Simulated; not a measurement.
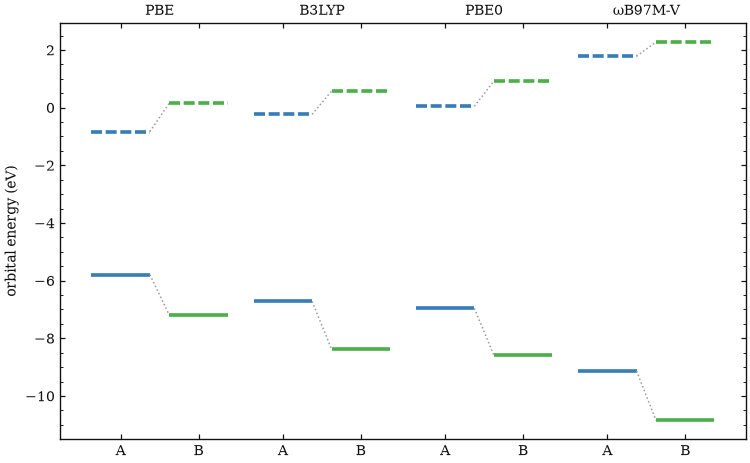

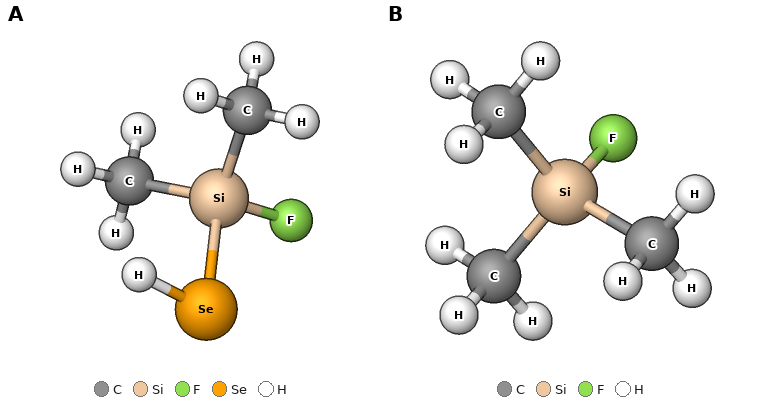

One change: A, C₂H₇FSeSi (SMILES C[Si](C)(F)[SeH]), becomes B, C₃H₉FSi (SMILES C[Si](C)(C)F). SeH on Si is replaced by CH₃. HOMO (solid) and LUMO (dashed) computed in def2-TZVPP at PBE0-D4/def2-TZVP geometries, both minima by their frequencies, gas phase. Empty levels above zero depend strongly on the basis.

What does the change do to HOMO and LUMO?

Answer. PBE: the HOMO falls by 1.41 eV, the LUMO rises by 0.99 eV, and the separation goes from 4.96 to 7.36 eV. B3LYP: the HOMO falls by 1.66 eV, the LUMO rises by 0.81 eV, and the separation goes from 6.49 to 8.95 eV. PBE0: the HOMO falls by 1.62 eV, the LUMO rises by 0.88 eV, and the separation goes from 7.00 to 9.50 eV. ωB97M-V: the HOMO falls by 1.71 eV, the LUMO rises by 0.49 eV, and the separation goes from 10.92 to 13.12 eV.

Do the functionals agree on the effect?

Answer. They agree on the direction for both levels; the HOMO shift lies between −1.71 and −1.41 eV and the LUMO shift between 0.49 and 0.99 eV, while the separations themselves differ by up to 6.0 eV between functionals.
